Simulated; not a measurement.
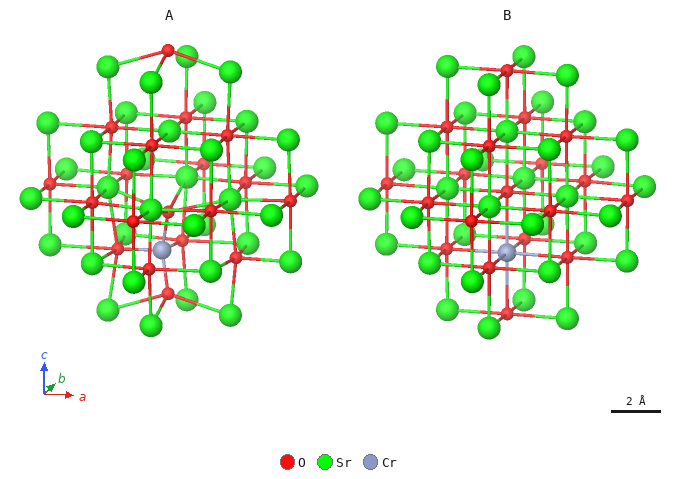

Two geometries of a defect cell of composition O32Sr31Cr (cell charge +2), drawn at one scale. One is the start of a relaxation, the other its converged end. Style: ball-and-stick. Shown: the atoms within 5.8 Å of the atom that moves most (axes of the cell of the calculation (origin shifted)), slightly off an axis.

All numbers below come from DFT, PBEsol, PAW, plane waves. Settings: plane-wave cutoff 420 eV; k-point mesh 1 × 1 × 1; mesh shifted by (0.25, 0.25, 0.25); no spin polarisation; atoms relaxed in a fixed cell; force threshold 0.03 eV/Å; at most 80 steps.

Which one is relaxed?

Structure A is the relaxed one. The energy falls by 5.450 eV per cell of the calculation in 14 geometry steps. Largest force component: 1.9 eV/Å at the start, 0.0081 eV/Å at the end. The atom that moves furthest is an O atom (0.87 Å along −c). By element the largest moves are O 0.87 Å, Cr 0.58 Å, Sr 0.15 Å. The lattice vectors keep their values. Among the contacts that change: O–Sr 2.558 → 3.436 Å, O–Sr 2.550 → 3.374 Å, Cr–O 2.576 → 1.801 Å, Cr–O 2.572 → 1.822 Å. Bonds break, among them: O–Sr (2.55 → 3.37 Å), O–Sr (2.56 → 3.44 Å). Among the angles between lasting bonds that change: O–Cr–O 179.8° → 146.0°, Sr–O–Sr 178.9° → 146.5°, Sr–O–Sr 178.7° → 146.5°. The run took 21 s on 1 × NVIDIA GB300 Max-Q with 8 threads of Arm Neoverse-V2, peak memory 1.9 GiB.

Limits of the set-up: an element that often carries a moment was run without spin polarisation; the cell is charged, on a uniform background, and energies carry no finite-size correction.
